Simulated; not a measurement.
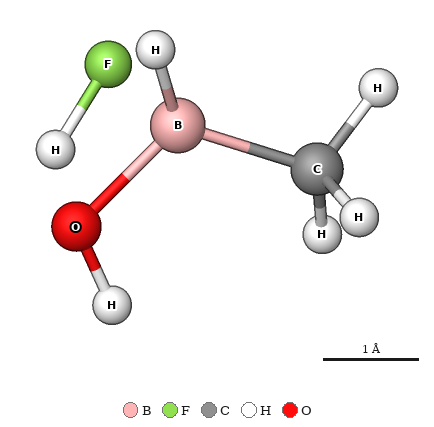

Figure 1. The structure as given in the input (ball-and-stick view, seen on its broad side).

Molecular dynamics, with input and output: CH6BFO (part 1 of 4)

CH6BFO, computed with RKS PBE0-D4/6-31G*.

It belongs to a series of runs on one base structure; here: dynamics from the highest image of the converged band.

## Input file
```yaml
crystal:
  periodic: [false, false, false]
  atoms:
    - { symbol: B, position_ang: [0.003685, 0.33904, 0.00421] }
    - { symbol: F, position_ang: [-0.030287, -0.399507, 1.526727] }
    - { symbol: C, position_ang: [1.377008, 0.03162, -0.69996] }
    - { symbol: H, position_ang: [1.468218, -1.028985, -0.957658] }
    - { symbol: H, position_ang: [1.447076, 0.589407, -1.643069] }
    - { symbol: H, position_ang: [2.252217, 0.296673, -0.090641] }
    - { symbol: H, position_ang: [-1.04634, 0.052215, -0.491759] }
    - { symbol: O, position_ang: [-0.083419, 1.641517, 0.759642] }
    - { symbol: H, position_ang: [0.77891, 2.082499, 0.764909] }
    - { symbol: H, position_ang: [-0.092068, 0.692021, 1.6552] }
basis:
  gaussian: { orbitals: "6-31G*" }
hamiltonian:
  xc: pbe0
  dispersion: d4
md:
  timestep: 0.5
  n_steps: 200
  ensemble: nve
  temperature: 300.0
  initial_velocities: maxwell_boltzmann
  seed: 8056
```

Hardware: 1 thread of Arm Neoverse V1, 24 GiB of memory available, shared host.

Launch command:
```bash
dft run input.yaml --threads 1 --pin off --max-ram 2048MiB --backend cpu --events-out ev --progress --plain --runs-dir out
```

## Output
```
Engine: dft, aarch64-unknown-linux-gnu
Functional definition: PBE0
  parameter a = 0.25
  parameter kappa = 0.804
  parameter beta = 0.06672455060314922
  exchange = (1 - a)*pbe_x(kappa = kappa, mu = beta*pi^2/3) + a*exact_x
  correlation = pbe_c(beta = beta)
806 factors; integrals over basis functions are off by at most 4.7e-4 eV
mean field evaluation 1: about -6563.2707 eV, gradient 5.1e1 eV
mean field evaluation 2: about -6561.8868 eV, gradient 5.8e1 eV
mean field evaluation 4: about -6568.3711 eV, gradient 1.9e0 eV
mean field evaluation 8: about -6568.3890 eV, gradient 1.4e-1 eV
mean field -6568.38903122 eV, -241.3838446832 hartree, gradient 1.7e-5 eV, S^2 0.000000; 0 other end points of the search recorded, 0 dependent functions left out
the calculation of the forces begins
reference -6568.38904684 eV, -241.3838452574 hartree; 17, 17 occupied and 55, 55 virtual orbitals, 806 factors
md step     0: t =     0.00 fs  T =   300.0 K  F+E_penalty+E_count = -6568.49541587 eV  E_kin = 0.310224 eV  conserved = -6568.18519187 eV  (24 SCF iters)
these checks for a lower state are left out or cut short: starts, cluster_reference, orbital_swaps, neighbouring_geometries, increment
806 factors; integrals over basis functions are off by at most 4.8e-4 eV
mean field evaluation 16: about -6568.3643 eV, gradient 1.0e0 eV
mean field -6568.37951833 eV, -241.3834950912 hartree, gradient 7.8e-5 eV, S^2 0.000000; 0 other end points of the search recorded, 0 dependent functions left out
the calculation of the forces begins
reference -6568.37953388 eV, -241.3834956624 hartree; 17, 17 occupied and 55, 55 virtual orbitals, 806 factors
md step     1: t =     0.50 fs  T =   291.0 K  F+E_penalty+E_count = -6568.48596983 eV  E_kin = 0.300870 eV  conserved = -6568.18509971 eV  (25 SCF iters, 3 dispersion substeps)
[... from here on the SCF iterations and repeated set-up lines of each step are left out, up to the last step ...]
md step     2: t =     1.00 fs  T =   265.9 K  F+E_penalty+E_count = -6568.45968546 eV  E_kin = 0.275013 eV  conserved = -6568.18467260 eV  (25 SCF iters, 3 dispersion substeps)
md step     3: t =     1.50 fs  T =   231.6 K  F+E_penalty+E_count = -6568.42351632 eV  E_kin = 0.239477 eV  conserved = -6568.18403908 eV  (25 SCF iters, 3 dispersion substeps)
md step     4: t =     2.00 fs  T =   197.3 K  F+E_penalty+E_count = -6568.38749733 eV  E_kin = 0.204061 eV  conserved = -6568.18343634 eV  (25 SCF iters, 3 dispersion substeps)
md step     5: t =     2.50 fs  T =   172.1 K  F+E_penalty+E_count = -6568.36107423 eV  E_kin = 0.177969 eV  conserved = -6568.18310488 eV  (25 SCF iters, 3 dispersion substeps)
md step     6: t =     3.00 fs  T =   160.8 K  F+E_penalty+E_count = -6568.34945042 eV  E_kin = 0.166289 eV  conserved = -6568.18316155 eV  (25 SCF iters, 3 dispersion substeps)
md step     7: t =     3.50 fs  T =   162.7 K  F+E_penalty+E_count = -6568.35182134 eV  E_kin = 0.168281 eV  conserved = -6568.18354066 eV  (25 SCF iters, 3 dispersion substeps)
md step     8: t =     4.00 fs  T =   172.4 K  F+E_penalty+E_count = -6568.36234432 eV  E_kin = 0.178297 eV  conserved = -6568.18404720 eV  (24 SCF iters, 3 dispersion substeps)
md step     9: t =     4.50 fs  T =   182.4 K  F+E_penalty+E_count = -6568.37309137 eV  E_kin = 0.188623 eV  conserved = -6568.18446875 eV  (25 SCF iters, 3 dispersion substeps)
md step    10: t =     5.00 fs  T =   186.3 K  F+E_penalty+E_count = -6568.37730787 eV  E_kin = 0.192636 eV  conserved = -6568.18467167 eV  (25 SCF iters, 3 dispersion substeps)
md step    11: t =     5.50 fs  T =   180.7 K  F+E_penalty+E_count = -6568.37153330 eV  E_kin = 0.186903 eV  conserved = -6568.18463012 eV  (25 SCF iters, 3 dispersion substeps)
md step    12: t =     6.00 fs  T =   166.0 K  F+E_penalty+E_count = -6568.35609447 eV  E_kin = 0.171694 eV  conserved = -6568.18440028 eV  (25 SCF iters, 3 dispersion substeps)
md step    13: t =     6.50 fs  T =   145.3 K  F+E_penalty+E_count = -6568.33430914 eV  E_kin = 0.150233 eV  conserved = -6568.18407645 eV  (25 SCF iters, 3 dispersion substeps)
md step    14: t =     7.00 fs  T =   123.1 K  F+E_penalty+E_count = -6568.31104748 eV  E_kin = 0.127292 eV  conserved = -6568.18375575 eV  (26 SCF iters, 3 dispersion substeps)
md step    15: t =     7.50 fs  T =   104.1 K  F+E_penalty+E_count = -6568.29121158 eV  E_kin = 0.107696 eV  conserved = -6568.18351549 eV  (25 SCF iters, 3 dispersion substeps)
md step    16: t =     8.00 fs  T =    92.0 K  F+E_penalty+E_count = -6568.27851592 eV  E_kin = 0.095119 eV  conserved = -6568.18339663 eV  (25 SCF iters, 3 dispersion substeps)
md step    17: t =     8.50 fs  T =    88.4 K  F+E_penalty+E_count = -6568.27483548 eV  E_kin = 0.091441 eV  conserved = -6568.18339488 eV  (25 SCF iters, 3 dispersion substeps)
md step    18: t =     9.00 fs  T =    93.6 K  F+E_penalty+E_count = -6568.28025742 eV  E_kin = 0.096790 eV  conserved = -6568.18346711 eV  (25 SCF iters, 3 dispersion substeps)
md step    19: t =     9.50 fs  T =   106.5 K  F+E_penalty+E_count = -6568.29371591 eV  E_kin = 0.110155 eV  conserved = -6568.18356128 eV  (25 SCF iters, 3 dispersion substeps)
md step    20: t =    10.00 fs  T =   125.8 K  F+E_penalty+E_count = -6568.31375502 eV  E_kin = 0.130100 eV  conserved = -6568.18365470 eV  (26 SCF iters, 3 dispersion substeps)
md step    21: t =    10.50 fs  T =   150.0 K  F+E_penalty+E_count = -6568.33885919 eV  E_kin = 0.155090 eV  conserved = -6568.18376881 eV  (25 SCF iters, 3 dispersion substeps)
md step    22: t =    11.00 fs  T =   177.2 K  F+E_penalty+E_count = -6568.36715999 eV  E_kin = 0.183222 eV  conserved = -6568.18393808 eV  (25 SCF iters, 3 dispersion substeps)
md step    23: t =    11.50 fs  T =   204.8 K  F+E_penalty+E_count = -6568.39597862 eV  E_kin = 0.211821 eV  conserved = -6568.18415780 eV  (25 SCF iters, 3 dispersion substeps)
md step    24: t =    12.00 fs  T =   229.8 K  F+E_penalty+E_count = -6568.42195290 eV  E_kin = 0.237591 eV  conserved = -6568.18436234 eV  (26 SCF iters, 3 dispersion substeps)
md step    25: t =    12.50 fs  T =   249.1 K  F+E_penalty+E_count = -6568.44205007 eV  E_kin = 0.257593 eV  conserved = -6568.18445698 eV  (24 SCF iters, 3 dispersion substeps)
md step    26: t =    13.00 fs  T =   261.7 K  F+E_penalty+E_count = -6568.45499967 eV  E_kin = 0.270626 eV  conserved = -6568.18437331 eV  (24 SCF iters, 3 dispersion substeps)
md step    27: t =    13.50 fs  T =   269.0 K  F+E_penalty+E_count = -6568.46231863 eV  E_kin = 0.278210 eV  conserved = -6568.18410885 eV  (24 SCF iters, 3 dispersion substeps)
md step    28: t =    14.00 fs  T =   275.2 K  F+E_penalty+E_count = -6568.46831439 eV  E_kin = 0.284576 eV  conserved = -6568.18373822 eV  (24 SCF iters, 3 dispersion substeps)
md step    29: t =    14.50 fs  T =   285.8 K  F+E_penalty+E_count = -6568.47889648 eV  E_kin = 0.295499 eV  conserved = -6568.18339700 eV  (25 SCF iters, 3 dispersion substeps)
md step    30: t =    15.00 fs  T =   305.8 K  F+E_penalty+E_count = -6568.49947595 eV  E_kin = 0.316241 eV  conserved = -6568.18323474 eV  (25 SCF iters, 3 dispersion substeps)
md step    31: t =    15.50 fs  T =   337.8 K  F+E_penalty+E_count = -6568.53269505 eV  E_kin = 0.349350 eV  conserved = -6568.18334491 eV  (25 SCF iters, 3 dispersion substeps)
md step    32: t =    16.00 fs  T =   380.4 K  F+E_penalty+E_count = -6568.57704431 eV  E_kin = 0.393340 eV  conserved = -6568.18370479 eV  (25 SCF iters, 3 dispersion substeps)
md step    33: t =    16.50 fs  T =   428.4 K  F+E_penalty+E_count = -6568.62722206 eV  E_kin = 0.443048 eV  conserved = -6568.18417428 eV  (25 SCF iters, 3 dispersion substeps)
md step    34: t =    17.00 fs  T =   475.5 K  F+E_penalty+E_count = -6568.67624546 eV  E_kin = 0.491686 eV  conserved = -6568.18455922 eV  (25 SCF iters, 3 dispersion substeps)
md step    35: t =    17.50 fs  T =   516.1 K  F+E_penalty+E_count = -6568.71836240 eV  E_kin = 0.533656 eV  conserved = -6568.18470611 eV  (25 SCF iters, 3 dispersion substeps)
md step    36: t =    18.00 fs  T =   548.1 K  F+E_penalty+E_count = -6568.75136223 eV  E_kin = 0.566788 eV  conserved = -6568.18457444 eV  (24 SCF iters, 3 dispersion substeps)
md step    37: t =    18.50 fs  T =   573.4 K  F+E_penalty+E_count = -6568.77717839 eV  E_kin = 0.592918 eV  conserved = -6568.18425994 eV  (24 SCF iters, 3 dispersion substeps)
md step    38: t =    19.00 fs  T =   596.2 K  F+E_penalty+E_count = -6568.80045869 eV  E_kin = 0.616511 eV  conserved = -6568.18394776 eV  (24 SCF iters, 3 dispersion substeps)
md step    39: t =    19.50 fs  T =   620.8 K  F+E_penalty+E_count = -6568.82579962 eV  E_kin = 0.641985 eV  conserved = -6568.18381454 eV  (24 SCF iters, 3 dispersion substeps)
md step    40: t =    20.00 fs  T =   649.1 K  F+E_penalty+E_count = -6568.85513476 eV  E_kin = 0.671211 eV  conserved = -6568.18392345 eV  (25 SCF iters, 3 dispersion substeps)
md step    41: t =    20.50 fs  T =   679.5 K  F+E_penalty+E_count = -6568.88681211 eV  E_kin = 0.702624 eV  conserved = -6568.18418832 eV  (24 SCF iters, 3 dispersion substeps)
md step    42: t =    21.00 fs  T =   708.3 K  F+E_penalty+E_count = -6568.91687737 eV  E_kin = 0.732440 eV  conserved = -6568.18443749 eV  (24 SCF iters, 3 dispersion substeps)
md step    43: t =    21.50 fs  T =   732.2 K  F+E_penalty+E_count = -6568.94163698 eV  E_kin = 0.757112 eV  conserved = -6568.18452538 eV  (23 SCF iters, 3 dispersion substeps)
md step    44: t =    22.00 fs  T =   749.9 K  F+E_penalty+E_count = -6568.95984910 eV  E_kin = 0.775437 eV  conserved = -6568.18441235 eV  (24 SCF iters, 3 dispersion substeps)
md step    45: t =    22.50 fs  T =   763.2 K  F+E_penalty+E_count = -6568.97334819 eV  E_kin = 0.789180 eV  conserved = -6568.18416818 eV  (24 SCF iters, 3 dispersion substeps)
md step    46: t =    23.00 fs  T =   775.6 K  F+E_penalty+E_count = -6568.98600096 eV  E_kin = 0.802079 eV  conserved = -6568.18392201 eV  (24 SCF iters, 3 dispersion substeps)
md step    47: t =    23.50 fs  T =   791.0 K  F+E_penalty+E_count = -6569.00172030 eV  E_kin = 0.817921 eV  conserved = -6568.18379961 eV  (24 SCF iters, 3 dispersion substeps)
md step    48: t =    24.00 fs  T =   811.0 K  F+E_penalty+E_count = -6569.02249060 eV  E_kin = 0.838612 eV  conserved = -6568.18387865 eV  (24 SCF iters, 3 dispersion substeps)
md step    49: t =    24.50 fs  T =   834.5 K  F+E_penalty+E_count = -6569.04714221 eV  E_kin = 0.862978 eV  conserved = -6568.18416378 eV  (24 SCF iters, 3 dispersion substeps)
md step    50: t =    25.00 fs  T =   857.5 K  F+E_penalty+E_count = -6569.07127957 eV  E_kin = 0.886698 eV  conserved = -6568.18458192 eV  (24 SCF iters, 3 dispersion substeps)
md step    51: t =    25.50 fs  T =   873.7 K  F+E_penalty+E_count = -6569.08844641 eV  E_kin = 0.903453 eV  conserved = -6568.18499342 eV  (24 SCF iters, 3 dispersion substeps)
md step    52: t =    26.00 fs  T =   877.2 K  F+E_penalty+E_count = -6569.09232835 eV  E_kin = 0.907103 eV  conserved = -6568.18522579 eV  (24 SCF iters, 3 dispersion substeps)
md step    53: t =    26.50 fs  T =   864.8 K  F+E_penalty+E_count = -6569.07944001 eV  E_kin = 0.894305 eV  conserved = -6568.18513492 eV  (24 SCF iters, 3 dispersion substeps)
md step    54: t =    27.00 fs  T =   838.1 K  F+E_penalty+E_count = -6569.05130988 eV  E_kin = 0.866621 eV  conserved = -6568.18468884 eV  (24 SCF iters, 3 dispersion substeps)
md step    55: t =    27.50 fs  T =   803.5 K  F+E_penalty+E_count = -6569.01489545 eV  E_kin = 0.830867 eV  conserved = -6568.18402839 eV  (24 SCF iters, 3 dispersion substeps)
md step    56: t =    28.00 fs  T =   770.7 K  F+E_penalty+E_count = -6568.98037771 eV  E_kin = 0.796942 eV  conserved = -6568.18343582 eV  (24 SCF iters, 3 dispersion substeps)
md step    57: t =    28.50 fs  T =   748.2 K  F+E_penalty+E_count = -6568.95687916 eV  E_kin = 0.773691 eV  conserved = -6568.18318778 eV  (24 SCF iters, 3 dispersion substeps)
md step    58: t =    29.00 fs  T =   739.7 K  F+E_penalty+E_count = -6568.94830898 eV  E_kin = 0.764929 eV  conserved = -6568.18337996 eV  (24 SCF iters, 3 dispersion substeps)
md step    59: t =    29.50 fs  T =   742.7 K  F+E_penalty+E_count = -6568.95189095 eV  E_kin = 0.768020 eV  conserved = -6568.18387094 eV  (24 SCF iters, 3 dispersion substeps)
md step    60: t =    30.00 fs  T =   750.3 K  F+E_penalty+E_count = -6568.96021487 eV  E_kin = 0.775824 eV  conserved = -6568.18439055 eV  (24 SCF iters, 3 dispersion substeps)
md step    61: t =    30.50 fs  T =   754.8 K  F+E_penalty+E_count = -6568.96526658 eV  E_kin = 0.780556 eV  conserved = -6568.18471071 eV  (25 SCF iters, 3 dispersion substeps)
md step    62: t =    31.00 fs  T =   751.6 K  F+E_penalty+E_count = -6568.96193793 eV  E_kin = 0.777194 eV  conserved = -6568.18474402 eV  (24 SCF iters, 3 dispersion substeps)
md step    63: t =    31.50 fs  T =   739.7 K  F+E_penalty+E_count = -6568.94948162 eV  E_kin = 0.764946 eV  conserved = -6568.18453531 eV  (24 SCF iters, 3 dispersion substeps)
md step    64: t =    32.00 fs  T =   722.1 K  F+E_penalty+E_count = -6568.93093145 eV  E_kin = 0.746732 eV  conserved = -6568.18419915 eV  (24 SCF iters, 3 dispersion substeps)
md step    65: t =    32.50 fs  T =   703.5 K  F+E_penalty+E_count = -6568.91137557 eV  E_kin = 0.727515 eV  conserved = -6568.18386096 eV  (24 SCF iters, 3 dispersion substeps)
md step    66: t =    33.00 fs  T =   688.9 K  F+E_penalty+E_count = -6568.89598884 eV  E_kin = 0.712366 eV  conserved = -6568.18362316 eV  (24 SCF iters, 3 dispersion substeps)
md step    67: t =    33.50 fs  T =   681.6 K  F+E_penalty+E_count = -6568.88840378 eV  E_kin = 0.704858 eV  conserved = -6568.18354609 eV  (25 SCF iters, 3 dispersion substeps)
md step    68: t =    34.00 fs  T =   682.9 K  F+E_penalty+E_count = -6568.88975882 eV  E_kin = 0.706125 eV  conserved = -6568.18363425 eV  (25 SCF iters, 3 dispersion substeps)
md step    69: t =    34.50 fs  T =   691.3 K  F+E_penalty+E_count = -6568.89864931 eV  E_kin = 0.714820 eV  conserved = -6568.18382944 eV  (26 SCF iters, 3 dispersion substeps)
md step    70: t =    35.00 fs  T =   704.0 K  F+E_penalty+E_count = -6568.91206325 eV  E_kin = 0.728038 eV  conserved = -6568.18402528 eV  (25 SCF iters, 3 dispersion substeps)
md step    71: t =    35.50 fs  T =   718.4 K  F+E_penalty+E_count = -6568.92703267 eV  E_kin = 0.742917 eV  conserved = -6568.18411570 eV  (24 SCF iters, 3 dispersion substeps)
md step    72: t =    36.00 fs  T =   733.2 K  F+E_penalty+E_count = -6568.94222166 eV  E_kin = 0.758154 eV  conserved = -6568.18406780 eV  (24 SCF iters, 3 dispersion substeps)
md step    73: t =    36.50 fs  T =   748.9 K  F+E_penalty+E_count = -6568.95836248 eV  E_kin = 0.774394 eV  conserved = -6568.18396821 eV  (24 SCF iters, 3 dispersion substeps)
md step    74: t =    37.00 fs  T =   766.8 K  F+E_penalty+E_count = -6568.97690411 eV  E_kin = 0.792922 eV  conserved = -6568.18398217 eV  (24 SCF iters, 3 dispersion substeps)
md step    75: t =    37.50 fs  T =   786.5 K  F+E_penalty+E_count = -6568.99755034 eV  E_kin = 0.813326 eV  conserved = -6568.18422405 eV  (24 SCF iters, 3 dispersion substeps)
md step    76: t =    38.00 fs  T =   804.6 K  F+E_penalty+E_count = -6569.01661432 eV  E_kin = 0.831977 eV  conserved = -6568.18463778 eV  (24 SCF iters, 3 dispersion substeps)
md step    77: t =    38.50 fs  T =   815.1 K  F+E_penalty+E_count = -6569.02790688 eV  E_kin = 0.842901 eV  conserved = -6568.18500548 eV  (24 SCF iters, 3 dispersion substeps)
md step    78: t =    39.00 fs  T =   813.2 K  F+E_penalty+E_count = -6569.02600957 eV  E_kin = 0.840922 eV  conserved = -6568.18508742 eV  (24 SCF iters, 3 dispersion substeps)
md step    79: t =    39.50 fs  T =   797.9 K  F+E_penalty+E_count = -6569.00987045 eV  E_kin = 0.825091 eV  conserved = -6568.18477932 eV  (25 SCF iters, 3 dispersion substeps)
md step    80: t =    40.00 fs  T =   773.8 K  F+E_penalty+E_count = -6568.98436641 eV  E_kin = 0.800188 eV  conserved = -6568.18417886 eV  (25 SCF iters, 3 dispersion substeps)
md step    81: t =    40.50 fs  T =   749.7 K  F+E_penalty+E_count = -6568.95880411 eV  E_kin = 0.775267 eV  conserved = -6568.18353671 eV  (25 SCF iters, 3 dispersion substeps)
md step    82: t =    41.00 fs  T =   734.9 K  F+E_penalty+E_count = -6568.94309258 eV  E_kin = 0.759962 eV  conserved = -6568.18313082 eV  (25 SCF iters, 3 dispersion substeps)
md step    83: t =    41.50 fs  T =   735.3 K  F+E_penalty+E_count = -6568.94348986 eV  E_kin = 0.760357 eV  conserved = -6568.18313279 eV  (23 SCF iters, 3 dispersion substeps)
md step    84: t =    42.00 fs  T =   750.8 K  F+E_penalty+E_count = -6568.95995670 eV  E_kin = 0.776423 eV  conserved = -6568.18353320 eV  (23 SCF iters, 3 dispersion substeps)
md step    85: t =    42.50 fs  T =   775.7 K  F+E_penalty+E_count = -6568.98625994 eV  E_kin = 0.802098 eV  conserved = -6568.18416154 eV  (26 SCF iters, 3 dispersion substeps)
md step    86: t =    43.00 fs  T =   800.5 K  F+E_penalty+E_count = -6569.01256046 eV  E_kin = 0.827785 eV  conserved = -6568.18477511 eV  (24 SCF iters, 3 dispersion substeps)
md step    87: t =    43.50 fs  T =   816.2 K  F+E_penalty+E_count = -6569.02917032 eV  E_kin = 0.844014 eV  conserved = -6568.18515601 eV  (24 SCF iters, 3 dispersion substeps)
md step    88: t =    44.00 fs  T =   817.0 K  F+E_penalty+E_count = -6569.02998804 eV  E_kin = 0.844812 eV  conserved = -6568.18517644 eV  (25 SCF iters, 3 dispersion substeps)
md step    89: t =    44.50 fs  T =   802.4 K  F+E_penalty+E_count = -6569.01454430 eV  E_kin = 0.829711 eV  conserved = -6568.18483303 eV  (25 SCF iters, 3 dispersion substeps)
md step    90: t =    45.00 fs  T =   777.3 K  F+E_penalty+E_count = -6568.98805542 eV  E_kin = 0.803795 eV  conserved = -6568.18426036 eV  (26 SCF iters, 3 dispersion substeps)
md step    91: t =    45.50 fs  T =   750.0 K  F+E_penalty+E_count = -6568.95929891 eV  E_kin = 0.775600 eV  conserved = -6568.18369885 eV  (25 SCF iters, 3 dispersion substeps)
md step    92: t =    46.00 fs  T =   728.7 K  F+E_penalty+E_count = -6568.93688678 eV  E_kin = 0.753498 eV  conserved = -6568.18338857 eV  (25 SCF iters, 3 dispersion substeps)
md step    93: t =    46.50 fs  T =   717.7 K  F+E_penalty+E_count = -6568.92558802 eV  E_kin = 0.742156 eV  conserved = -6568.18343247 eV  (23 SCF iters, 3 dispersion substeps)
md step    94: t =    47.00 fs  T =   716.6 K  F+E_penalty+E_count = -6568.92474979 eV  E_kin = 0.741015 eV  conserved = -6568.18373521 eV  (26 SCF iters, 3 dispersion substeps)
md step    95: t =    47.50 fs  T =   721.1 K  F+E_penalty+E_count = -6568.92970742 eV  E_kin = 0.745626 eV  conserved = -6568.18408126 eV  (25 SCF iters, 3 dispersion substeps)
md step    96: t =    48.00 fs  T =   726.0 K  F+E_penalty+E_count = -6568.93503622 eV  E_kin = 0.750752 eV  conserved = -6568.18428457 eV  (24 SCF iters, 3 dispersion substeps)
md step    97: t =    48.50 fs  T =   728.3 K  F+E_penalty+E_count = -6568.93743271 eV  E_kin = 0.753147 eV  conserved = -6568.18428565 eV  (24 SCF iters, 3 dispersion substeps)
md step    98: t =    49.00 fs  T =   727.8 K  F+E_penalty+E_count = -6568.93672638 eV  E_kin = 0.752581 eV  conserved = -6568.18414537 eV  (25 SCF iters, 3 dispersion substeps)
md step    99: t =    49.50 fs  T =   726.3 K  F+E_penalty+E_count = -6568.93501912 eV  E_kin = 0.751038 eV  conserved = -6568.18398159 eV  (25 SCF iters, 3 dispersion substeps)
md step   100: t =    50.00 fs  T =   726.2 K  F+E_penalty+E_count = -6568.93488252 eV  E_kin = 0.750978 eV  conserved = -6568.18390483 eV  (25 SCF iters, 3 dispersion substeps)
```

The PBE0-D4/6-31G* dynamics run behind this (10 atoms in its input) took 8.3 min on one thread of Arm Neoverse V1. The machine was shared, so the time is rough. The program was a development build.
